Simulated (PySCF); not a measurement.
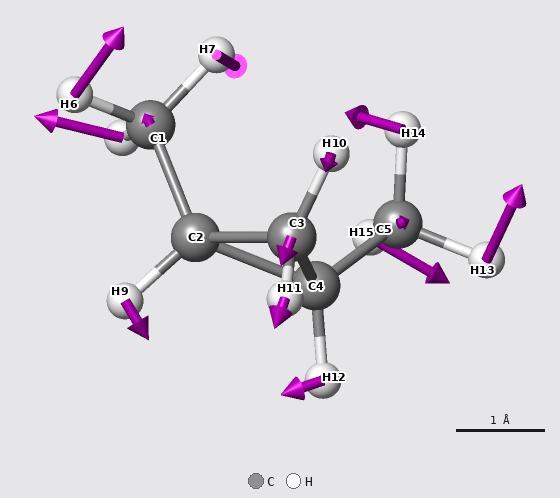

A relaxation of C5H10. The starting structure is drawn; purple arrows show the displacements, magnified 10 times. The two geometries are superimposed by the best rigid fit.

A ball-and-stick model, seen from a free direction.

The start comes from MMFF94s.

Level of theory: PBE0-D3(BJ)/def2-SVP geometry optimisation, gas phase (PySCF). 

Describe the change and its energy.

Answer. The largest move after the best rigid fit is that of an H atom, 0.11 Å. Largest moves by element: H 0.11 Å, C 0.04 Å. Among the contacts that change: C–C 1.491 → 1.506 Å, C–H 1.084 → 1.095 Å, C–C 1.513 → 1.507 Å. Among the angles between lasting bonds that change: C–C–H 117.7° → 115.0°, C–C–H 116.8° → 114.3°, C–C–H 111.1° → 113.4°. Over 9 geometry steps the energy falls by 1.30 kcal/mol. The run took 47 s on 1 thread of Intel(R) Xeon(R) Platinum 8488C, on a shared host.
